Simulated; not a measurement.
**KVSe3 (model cell, started as cubic perovskite with V in the octahedra): phonon inputs changed**

Aim: a phonon run on KVSe3 (model cell, started as cubic perovskite with V in the octahedra) at the usual settings, then tests of other inputs against it.

Main program and level: unnamed code; DFT PBEsol, scalar-relativistic, plane waves, PAW; PAW set soft_1.

The structure was built from a prototype and need not be the compound's stable phase.

## Step 1: Starting point

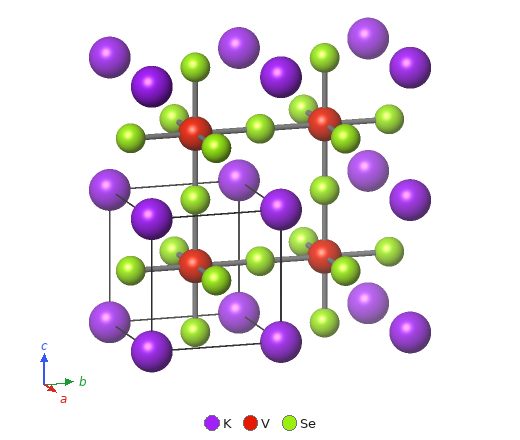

Start, viewed slightly off an axis; potassium purple, vanadium red, selenium green. 1×2×2 cells are drawn. Some periodic images of atoms are drawn too.

Structure file:

```cif
data_structure
_symmetry_space_group_name_H-M 'Pm-3m'
_symmetry_Int_Tables_number 221
_cell_length_a 4.8592
_cell_length_b 4.8592
_cell_length_c 4.8592
_cell_angle_alpha 90.000
_cell_angle_beta 90.000
_cell_angle_gamma 90.000
_cell_volume 114.74
loop_
_atom_site_label
_atom_site_type_symbol
_atom_site_symmetry_multiplicity
_atom_site_Wyckoff_symbol
_atom_site_fract_x
_atom_site_fract_y
_atom_site_fract_z
_atom_site_occupancy
K1 K 1 a 0.00000 0.00000 0.00000 1
V1 V 1 b 0.50000 0.50000 0.50000 1
Se1 Se 3 c 0.50000 0.50000 0.00000 1
```

## Step 2: Modes at Γ

The cell comes from relaxations at this level that are not shown. The zone centre comes first: it holds the modes that light can see, as far as symmetry allows. No field response is asked, since the mesh shows no gap.

Contents of input.yaml:

```yaml
crystal:
  lattice:
    - [4.8592117424, 0.0, 0.0]
    - [0.0, 4.8592117424, 0.0]
    - [0.0, 0.0, 4.8592117424]
  atoms:
    - { symbol: K, position: [0.0, 0.0, 0.0] }
    - { symbol: V, position: [0.5, 0.5, 0.5] }
    - { symbol: Se, position: [0.5, 0.5, 0.0] }
    - { symbol: Se, position: [0.5, 0.0, 0.5] }
    - { symbol: Se, position: [0.0, 0.5, 0.5] }
kpoints:
  mp_grid: { grid: [8, 8, 8] }
hamiltonian:
  xc: pbesol
  pseudopotentials: { kind: paw, paw: { folder: soft_1 }, xc_functional: pbe }
scf:
  occupations: { method: methfessel_paxton, width: 0.2 }
output:
  eigenvalues: true
phonons:
  method: dfpt
```

Started as:

```
> dft run input.yaml --threads 8 --pin off --max-ram 16384MiB --backend cpu --events-out ev --progress --plain --runs-dir out
```

Numbers of over 12 decimals in the logs are rounded to 6 here.

Output:

```text
zone centre: on kpoints.mp_grid the ground state, and the responses unless they are solved on pairs of k-points, stand on 125 of the mesh's 512 k-points, reduced under 8 symmetry operations, with k and −k counted as one. Each operation leaves every solved displacement unchanged or reverses it
Engine: dft, aarch64-unknown-linux-gnu
Pseudopotentials: kind: paw
Pseudopotential: K, paw, valence charge 9, recommended cutoff 420 eV (normal), soft_1/K.paw
Pseudopotential: V, paw, valence charge 13, recommended cutoff 420 eV (normal), soft_1/V.paw
Pseudopotential: Se, paw, valence charge 16, recommended cutoff 420 eV (normal), soft_1/Se.paw
Functional definition: PBEsol
  exchange = pbesol_x
  correlation = pbesol_c
Crystal: 5 atoms, lattice volume = 114.735 Å³
Basis set: ecut = 420 eV, 2205 PW (Γ), exchange–correlation on 72×72×72 points (8 copies of the dense FFT grid, shifted against one another)
Bands: 42, of which v1, the nominal top of the filled ones, is band 35 counted from 1 (34 counted from 0)
Symmetry: 48 space group operations
k-points: 125 of 512 (irreducible under 8 space group operations)
Non-local potential: K, projectors of the file, l = 0: 3, l = 1: 2, l = 2: 2
Non-local potential: V, projectors of the file, l = 0: 3, l = 1: 2, l = 2: 3, l = 3: 1
Non-local potential: Se, projectors of the file, l = 0: 2, l = 1: 2, l = 2: 3, l = 3: 1
PAW form: soft (Blöchl's): semilocal exchange-correlation on the pseudo side does not see the compensation charge
PAW frozen core: K, regenerated for the run's functional, and the local potential with it (the file was generated under x = pbe(κ = 0.804, μ = 0.219515), c = pbe(β = 0.066725))
PAW frozen core: V, regenerated for the run's functional, and the local potential with it (the file was generated under x = pbe(κ = 0.804, μ = 0.219515), c = pbe(β = 0.066725))
PAW frozen core: Se, regenerated for the run's functional, and the local potential with it (the file was generated under x = pbe(κ = 0.804, μ = 0.219515), c = pbe(β = 0.066725))
PAW one-centre angular grid: K, 110 points (default); XC on 64 Gauss nodes
PAW one-centre angular grid: V, 590 points (default); XC on 64 Gauss nodes
PAW one-centre angular grid: Se, 590 points (default); XC on 64 Gauss nodes
Initial density: superposition of atomic densities (chi_scale 0.1, normalization cell, long waves kept (reshape's long-wave potential 0.00 eV rms))
Initial wavefunctions: pseudopotential atomic-orbital guess
Functional: x = pbesol(κ = 0.804, μ = 0.123457), c = pbesol(β = 0.046)
SCF iter   1: F=—  HF=-20681.448237 eV  |F-HF|=—  |Δ(HF+E_count)|=         —  Δρ=1.99e-1  dr2=7.56e1  ethr=3.10e-3  ⟨swp⟩=7.5  Hψ=19782  notcnv=0
preconditioner: auto → Kerker (q_TF=auto, 2.513 Å⁻¹)  [metal: Δε(μ)=0.037 eV  Ē_g=9.270 eV  σ=0.200 eV  W_gap=0.16  n_scr=26 (ndim 8)  ℏωp=19.0 eV  f_vac=0.002  D(μ)=9.28/eV (n_scr^D=92)]
SCF iter   2: F=—  HF=-20678.177328 eV  |F-HF|=—  |Δ(HF+E_count)|=    3.27e0  S|Δr|=    0.00e0  Δρ=7.91e-2  dr2=1.34e1  ethr=3.10e-3  ⟨swp⟩=2.5  Hψ=8822  notcnv=0  defer=28
SCF iter   3: F=—  HF=-20677.105978 eV  |F-HF|=—  |Δ(HF+E_count)|=    1.07e0  S|Δr|=    0.00e0  Δρ=2.23e-2  dr2=1.05e0  ethr=3.10e-3  ⟨swp⟩=2.8  Hψ=8015  notcnv=0  defer=28
SCF iter   4: F=—  HF=-20677.019063 eV  |F-HF|=—  |Δ(HF+E_count)|=   8.69e-2  S|Δr|=    0.00e0  Δρ=3.79e-3  dr2=2.64e-2  ethr=1.50e-3  ⟨swp⟩=2.3  Hψ=6664  notcnv=0
SCF iter   5: F=—  HF=-20677.014706 eV  |F-HF|=—  |Δ(HF+E_count)|=   4.36e-3  S|Δr|=    0.00e0  Δρ=1.40e-3  dr2=5.30e-3  ethr=3.78e-5  ⟨swp⟩=2.0  Hψ=6891  notcnv=0
SCF iter   6: F=—  HF=-20677.014188 eV  |F-HF|=—  |Δ(HF+E_count)|=   5.18e-4  S|Δr|=    0.00e0  Δρ=6.47e-4  dr2=1.03e-3  ethr=7.58e-6  ⟨swp⟩=2.0  Hψ=9354  notcnv=0
SCF iter   7: F=—  HF=-20677.013876 eV  |F-HF|=—  |Δ(HF+E_count)|=   3.12e-4  S|Δr|=    0.00e0  Δρ=4.21e-4  dr2=3.99e-4  ethr=1.47e-6  ⟨swp⟩=2.7  Hψ=8519  notcnv=0
SCF iter   8: F=—  HF=-20677.013864 eV  |F-HF|=—  |Δ(HF+E_count)|=   1.17e-5  S|Δr|=    0.00e0  Δρ=1.72e-4  dr2=6.83e-5  ethr=5.70e-7  ⟨swp⟩=1.0  Hψ=5250  notcnv=0
SCF iter   9: F=—  HF=-20677.013861 eV  |F-HF|=—  |Δ(HF+E_count)|=   3.21e-6  S|Δr|=    0.00e0  Δρ=2.27e-5  dr2=1.15e-6  ethr=9.76e-8  ⟨swp⟩=1.7  Hψ=5599  notcnv=0
SCF iter  10: F=—  HF=-20677.013862 eV  |F-HF|=—  |Δ(HF+E_count)|=   1.12e-6  S|Δr|=    0.00e0  Δρ=1.01e-5  dr2=1.91e-7  ethr=1.65e-9  ⟨swp⟩=2.0  Hψ=6867  notcnv=0
SCF iter  11: F=—  HF=-20677.013862 eV  |F-HF|=—  |Δ(HF+E_count)|=   6.47e-8  S|Δr|=    0.00e0  Δρ=3.41e-6  dr2=2.60e-8  ethr=2.73e-10  ⟨swp⟩=2.0  Hψ=6319  notcnv=0
SCF iter  12: F=—  HF=-20677.013862 eV  |F-HF|=—  |Δ(HF+E_count)|=   1.24e-9  S|Δr|=    0.00e0  Δρ=5.95e-7  dr2=4.36e-10  ethr=3.71e-11  ⟨swp⟩=2.0  Hψ=6527  notcnv=0
SCF iter  13: F=—  HF=-20677.013862 eV  |F-HF|=—  |Δ(HF+E_count)|=  2.47e-10  S|Δr|=    0.00e0  Δρ=1.54e-7  dr2=2.60e-11  ethr=1.00e-12  ⟨swp⟩=2.0  Hψ=9431  notcnv=0
SCF iter  14: F=-20677.013862 eV  HF=-20677.013862 eV  |F-HF|=1.09e-11  |Δ(HF+E_count)|=  1.09e-11  S|Δr|=    0.00e0  Δρ=2.99e-8  dr2=1.39e-12  ethr=1.00e-12  ⟨swp⟩=6.6  Hψ=24766  notcnv=0
SCF 1 converged in 14 iterations: F = -20677.013862 eV  dr2 = 1.39e-12
  greatest PAW one-centre occupation: 1.000 electrons in one spin orbital (limit 2), on the Se atom at site 2 (counted from 0), in its partial waves of l = 2
DFPT response loops at Γ: preconditioner auto → Kerker (q_TF=auto, 2.513 Å⁻¹) (partly filled bands, converged f_vac=0.028); β = 1.00, the filter's whole step (`scf.mixing.beta` (0.50) is not read by the response loops under this deck's `scf.mixing.preconditioner`; to damp them name `kerker` or `kerker_dos`, under which they read `scf.mixing.beta`, and type it under 1.00, their step now; both keys bind the ground state too); Broyden in place of MSR1
SCF converged after 14 iterations
Stability not checked: this state was not tested for a lower state beside it, because cold or Methfessel-Paxton smearing, or corrected tetrahedra, fill the levels in a way that the test cannot read (fill_not_monotonic; see scf.lower_state_search)
Free energy (F): -20677.013862 eV
Harris-Foulkes:  -20677.013862 eV  (|F-HF|=1.09e-11)
Internal energy: -20677.022411 eV  (E = F + TS)
E sigma→0 (E₀):  -20677.015999 eV
Entropy (-TS):   0.008548 eV (1.710 meV/atom)
Fermi energy:    8.381485 eV
Step filling:    the computed levels leave a gap of 0.0000 eV = 0.0 smearing widths at the electron count; against every level under it full and every level over it empty, smearing changes F+E_penalty+E_count by +4.941 meV and its σ→0 estimate by +2.804 meV
--- Per-component energies (eV) ---
  E_band       = -1468.836036
  E_kinetic    = 884.113795
  E_local      = -10347.039593  (includes V_loc(G=0)·N_el)
  E_nonlocal   = -962.272529
  E_hartree    = 5173.561296
  E_xc         = -502.038245
  E_vxc        = -580.779797  (∫ρ·V_xc dr)
  E_paw        = -8120.068427  (= ΣΔE_a)
  E_vpaw       = -809.980428  (= ΣTr[D̂ρ^β])
  E_aug_tail   = 0.000047  (compensation charges beyond the density's cutoff)
  E_ewald      = -6806.561674
  E_core_change = 3.282920  (= ΣΔE_core)
  E_smearing   = 0.008548  (= −TS)
  E_closure    = -0.000000  (closes the sum)
  Σ components = -20677.013862   (vs F -20677.013862, Δ=0.00e0)
--- Band table (eV; the first three rows and the last of 125) ---
  k-point 0: bands = [... 31 lower, 7.2256, 7.4402, 7.4402, 7.4402, 8.2429, 8.2429, 8.2429, 8.6186, ... 3 higher]
  k-point 1: bands = [... 31 lower, 7.0921, 7.4459, 7.5086, 7.7292, 7.7292, 8.4246, 8.4246, 8.6263, ... 3 higher]
  k-point 2: bands = [... 31 lower, 6.6228, 6.8090, 7.4595, 7.8063, 7.8063, 8.6389, 8.8347, 8.8347, ... 3 higher]
  k-point 124: bands = [... 31 lower, 4.5019, 8.8920, 8.8920, 8.8920, 9.1406, 9.1406, 9.1406, 12.0065, ... 3 higher]
--- Phonons (Γ-DFPT): 4 representative perturbations + reference, on 125 of 512 k-points (Σ response iterations 12) ---
  k mesh reduced under 8 symmetry operations, with k and −k counted as one. Each operation leaves every solved displacement unchanged or reverses it
  ASR residual: 4.502e-5 → 0.000e0 eV/Å²; symmetrization residual: 3.913e-6 eV/Å²
  ASR residual per site (eV/Å²): 2.34e-6 1.08e-5 4.50e-5 4.50e-5 4.50e-5
  Γ frequencies (cm⁻¹): -105.65 -105.65 -105.65 0.00 0.00 0.00 64.10 64.10 64.10 107.20 107.20 107.20 210.76 210.76 210.76
  non-analytic LO–TO correction: not included (Born effective charges unavailable; polar crystals: no LO–TO splitting at Γ)
```

Wall time 45 s (8 threads of Arm Neoverse V2, shared host); peak memory 2.3 GiB; 5.5 min of CPU time.

The column dr2 measures how far the density is from self-consistency, as an energy; F and HF (Harris–Foulkes) agree once it is small.

This step gave:

| Quantity | Value |
| --- | --- |
| volume per atom | 22.95 Å³ |
| gap on the k-mesh | 0 eV |
| sum-rule residual before enforcement | 4.50e-5 eV/Å² |
| point group | m-3m |
| highest optical mode at the zone centre (no LO-TO term) | 210.8 cm⁻¹ |
| lowest optical zone-centre mode | -105.7 cm⁻¹ |

Patterns of degenerate modes are one choice out of their space. Modes at Γ, with each element's share of the kinetic energy (negative means imaginary):

```csv
mode,frequency (cm⁻¹),symmetry,K %,V %,Se %
1,-105.7,T1u,1,71,28
2,-105.7,T1u,1,71,28
3,-105.7,T1u,1,71,28
4,0.0,acoustic,12,16,72
5,0.0,acoustic,12,16,72
6,0.0,acoustic,12,16,72
7,64.1,T2u,0,0,100
8,64.1,T2u,0,0,100
9,64.1,T2u,0,0,100
10,107.2,T1u,86,0,14
11,107.2,T1u,86,0,14
12,107.2,T1u,86,0,14
13,210.8,T1u,1,13,86
14,210.8,T1u,1,13,86
15,210.8,T1u,1,13,86
```

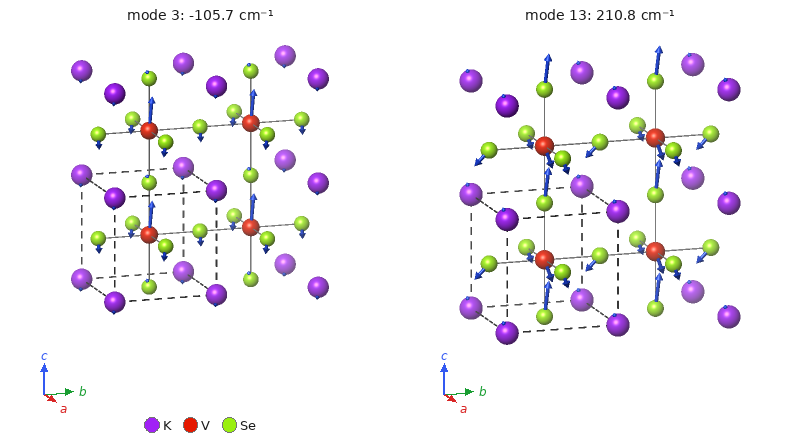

Displacement patterns of modes 3 and 13 at Γ; arrows are exaggerated. 1×2×2 cells are drawn. Some periodic images of atoms are drawn too.

Before it was imposed, the acoustic sum rule was missed by 4.5e-5 eV/Å². Small misses are needed for a sound result but don't prove that mesh and cutoff are converged. The lowest optical mode is imaginary, 105.7i cm⁻¹, so the energy falls along it.

## Step 3: Response at finite wavevector

Stability and thermal properties need the whole zone. Linear response on a 2×2×2 q mesh gives force constants as far as a supercell of that size would.

input.yaml, as its differences from that of step 2:

```diff
@@ -22 +22,8 @@
   method: dfpt
+  qmesh: [2, 2, 2]
+  temperatures: { t_max: 1000, t_step: 50 }
+  qpath:
+    path:
+      - [[0.0, 0.0, 0.0], [0.0, 0.5, 0.0], [0.5, 0.5, 0.0], [0.0, 0.0, 0.0], [0.5, 0.5, 0.5], [0.0, 0.5, 0.0]]
+      - [[0.5, 0.5, 0.5], [0.5, 0.5, 0.0]]
+    npoints: 10
```

Output:

```text
[...]
Crystal: 5 atoms, lattice volume = 114.735 Å³
Basis set: ecut = 420 eV, 2205 PW (Γ), exchange–correlation on 72×72×72 points (8 copies of the dense FFT grid, shifted against one another)
Bands: 42, of which v1, the nominal top of the filled ones, is band 35 counted from 1 (34 counted from 0)
Symmetry: 48 space group operations
k-points: 35 of 512
[...]
SCF iter   1: F=—  HF=-20681.448303 eV  |F-HF|=—  |Δ(HF+E_count)|=         —  Δρ=1.99e-1  dr2=7.56e1  ethr=3.10e-3  ⟨swp⟩=7.3  Hψ=5475  notcnv=0
[...]
SCF iter  14: F=-20677.013862 eV  HF=-20677.013862 eV  |F-HF|=3.64e-12  |Δ(HF+E_count)|=  7.28e-12  S|Δr|=    0.00e0  Δρ=2.86e-8  dr2=1.27e-12  ethr=1.00e-12  ⟨swp⟩=6.2  Hψ=6769  notcnv=0
SCF 1 converged in 14 iterations: F = -20677.013862 eV  dr2 = 1.27e-12
[...]
iter 1 solved again at ethr=2.09e-7 eV; its pass at ethr=3.10e-3 eV (dr2=1.46e-4 eV) is discarded
SCF iter   1: F=—  HF=-20677.013860 eV  |F-HF|=—  |Δ(HF+E_count)|=         —  Δρ=7.36e-7  dr2=7.92e-10  ethr=2.09e-7  ⟨swp⟩=3.0  Hψ=8511  notcnv=0
eigensolver tolerance schedule: the retry pair's looser diagonalisation over-reported the residual by 184289.05 of it (diagonalisation noise at an unbounded share of the residual, at the tolerance the schedule requests for it); recorded, not acted on — ethr = c·dr2/N_el stays at c = 1.0e-1
[...]
SCF iter   2: F=—  HF=-20677.013862 eV  |F-HF|=—  |Δ(HF+E_count)|=   2.46e-6  S|Δr|=    0.00e0  Δρ=8.75e-7  dr2=1.00e-9  ethr=1.13e-12  ⟨swp⟩=3.2  Hψ=4016  notcnv=0
[...]
SCF iter   7: F=-20677.013862 eV  HF=-20677.013862 eV  |F-HF|=0.00e0  |Δ(HF+E_count)|=  3.64e-12  S|Δr|=    0.00e0  Δρ=5.08e-8  dr2=3.90e-12  ethr=1.00e-12  ⟨swp⟩=2.5  Hψ=3076  notcnv=0
SCF 2 converged in 7 iterations: F = -20677.013862 eV  dr2 = 3.90e-12
[...]
phonons: the bands overlap, so this run is a metal and interpolates without the dipole-dipole term. If the crystal is really an insulator or semiconductor, its LO-TO splitting is missing
NSCF: frozen V_eff on 35 k-points
WARN: eigensolver did not converge (k=9): 1 band(s) unlocked after 20 sweeps at ethr=1.05e-12 eV (storage-precision floor; scheduled 1.00e-12 eV) (lowest unlocked band 41, counted from 0; max residual 1.69e-4 eV among the unlocked bands, 1.69e-4 eV over every band; other slots of this pass that fall short are told together in one closing line; warning suppressed until the next SCF loop or pass starts)
WARN: eigensolver did not converge in 10 slots of this pass, the one above among them; of largest residual over every band (k=12): 1 band(s) unlocked (lowest unlocked band 41, counted from 0; max residual 6.52e-4 eV among the unlocked bands, 6.52e-4 eV over every band); of lowest unlocked band (k=9): band 41
[...]
DFPT response loops at q = (0, 0, 0) (fractional): preconditioner auto → Kerker (q_TF=auto, 2.513 Å⁻¹) (partly filled bands, converged f_vac=0.028); β = 1.00, the filter's whole step (`scf.mixing.beta` (0.50) is not read by the response loops under this deck's `scf.mixing.preconditioner`; to damp them name `kerker` or `kerker_dos`, under which they read `scf.mixing.beta`, and type it under 1.00, their step now; both keys bind the ground state too); Broyden in place of MSR1
[...]
SCF converged after 14 iterations
[...]
Free energy (F): -20677.013862 eV
[...]
Internal energy: -20677.022411 eV  (E = F + TS)
E sigma→0 (E₀):  -20677.015999 eV
Entropy (-TS):   0.008548 eV (1.710 meV/atom)
Fermi energy:    8.381485 eV
[...]
--- Band table (eV; the first three rows and the last of 35) ---
  k-point 0: bands = [... 31 lower, 7.2256, 7.4402, 7.4402, 7.4402, 8.2429, 8.2429, 8.2429, 8.6186, ... 3 higher]
  k-point 1: bands = [... 31 lower, 7.0921, 7.4459, 7.5086, 7.7292, 7.7292, 8.4246, 8.4246, 8.6263, ... 3 higher]
  k-point 2: bands = [... 31 lower, 6.6228, 6.8090, 7.4595, 7.8063, 7.8063, 8.6389, 8.8347, 8.8347, ... 3 higher]
  k-point 34: bands = [... 31 lower, 4.5019, 8.8920, 8.8920, 8.8920, 9.1406, 9.1406, 9.1406, 12.0065, ... 3 higher]
--- Phonons (Γ-DFPT): 4 representative perturbations + reference (Σ response iterations 12) ---
  ASR residual: 4.698e-5 → 0.000e0 eV/Å²; symmetrization residual: 3.863e-6 eV/Å²
  ASR residual per site (eV/Å²): 2.49e-6 9.00e-6 4.70e-5 4.70e-5 4.70e-5
[...]
--- Phonons (arbitrary-q DFPT): 4 irreducible q on the 2×2×2 mesh ---
  q = [0.0000, 0.0000, 0.0000] (star 1, of the zone-centre solve; hermiticity 8.57e-7, symmetrization 9.06e-12): -105.65 -105.65 -105.65 -0.00 -0.00 0.00 64.10 64.10 64.10 107.20 107.20 107.20 210.76 210.76 210.76
  q = [0.0000, 0.0000, -0.5000] (star 3, 9 solved perturbations in 975 linear systems a pass and spin channel, the states on 125 of 512 k-point pairs; hermiticity 3.15e-7, symmetrization 3.22e-12): -100.32 -100.32 47.80 47.80 75.42 75.47 79.16 79.16 102.11 117.34 117.34 147.21 201.72 201.72 211.51
[...]
sum rule: each row above includes the acoustic sum rule's correction from the zone centre's row sums; it moved no ω² by more than (0.40 cm⁻¹)²
  mesh force constants: q→R imaginary residual 2.79e-18; ASR residual 4.698e-5 → 0.000e0 eV/Å²; symmetrization residual 8.882e-15 eV/Å²
  interpolated dispersion: 62 rows × 15 modes
  density of states and harmonic sums: on the 14×14×14 q-mesh, interpolated from the force constants of a 2×2×2 supercell (no non-analytic term)
  largest difference from the sums on the solved wave vectors: F 1.67e-1 eV, S 2.07e-4 and C_V 5.36e-5 eV/K
  zero-point energy: 0.090890 eV/cell   skipped modes (ω ≤ 0): 211, of them read as no rigid motion or as one in doubt: 208 (1.657e0 modes/cell left out, lowest -105.65 cm⁻¹)   left out of the sums: 1.11e-1 of the cell's modes: C_V's classical limit lies that fraction below 3 k_B per atom; for a crystal, a wire or a layer, F and S can be off by more, and a phonons.interpolated_qmesh denser along its periods is the remedy for the sampling
```

The job ended after 3.4 min (8 threads; peak memory 1.9 GiB; 26 min of CPU time).

This step gave:

* sum-rule residual before enforcement: 4.70e-5 eV/Å²
* lowest frequency on the path: -105.6 cm⁻¹
* highest frequency on the path or at a solved wavevector: 256.4 cm⁻¹
* lowest mode on the q mesh (acoustic modes at Γ apart): -105.7 cm⁻¹

Frequencies (cm⁻¹) solved at each irreducible wavevector; negative means imaginary. Frequencies by wavevector, by row:

```csv
q in reciprocal lattice units,star,mode 1,mode 2,mode 3,mode 4,mode 13,mode 14,mode 15
0 0 0,1,-105.7,-105.7,-105.7,0,210.8,210.8,210.8
0 0 -0.5,3,-100.3,-100.3,47.8,47.8,201.7,201.7,211.5
0 -0.5 -0.5,3,-99.2,40.3,62,62,148.1,190.8,234.7
-0.5 -0.5 -0.5,1,-80.5,-80.5,40.4,40.4,146.7,146.7,256.4
```

Symmetry leaves 4 wavevectors to solve. The lowest mode among them, the acoustic zeros apart, lies at Γ and is imaginary, 105.7i cm⁻¹, so the energy falls along it.

(Part 1 of 2 ends here.)

[Logs are printed without paths, hosts, clocks, repeated set-up lines and the standing remarks that a program may print on its own settings, such as how far it seeks lower states.]

[Hosts, paths, dates, database ids (printed as entryN), source tags and the programs' standing remarks are cut or masked in the printed files.]
